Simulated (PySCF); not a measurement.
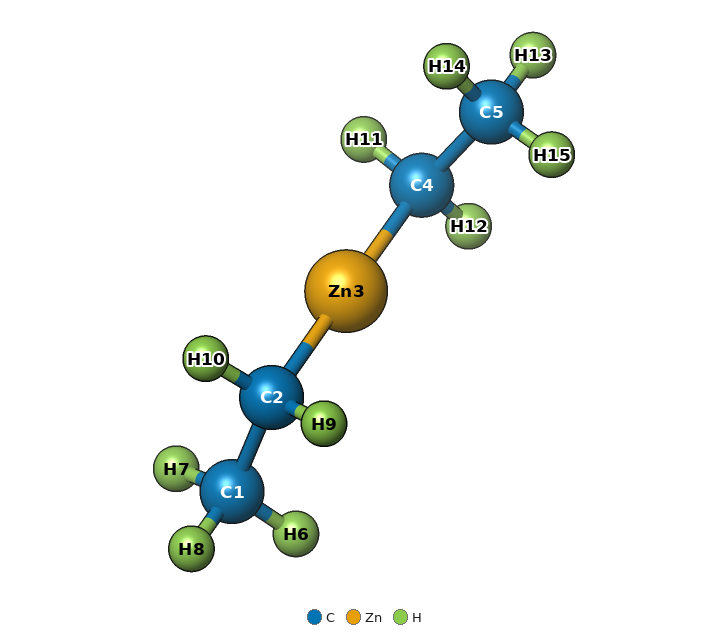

The computed structure is the end point of a PBE0-D3(BJ)/def2-SVP optimisation. No frequency run is at hand to confirm it as a minimum. Properties computed with delta-SCF UKS SCAN, pcX-2 on the ionised atom, pcseg-1 elsewhere, spin-free X2C (PySCF 2.14.0).

Give the core-electron binding energies (to vacuum) of C1 1s, C2 1s.

| atom | level | binding energy (eV) |
| --- | --- | --- |
| C1 | 1s | 290.3 |
| C2 | 1s | 289.4 |

Cost: the PySCF run behind this (15 atoms in its input) took 15 s of wall time on one thread of Arm Neoverse V1, with a peak memory of 0.53 GiB. The host was shared with other jobs, which can slow a run.
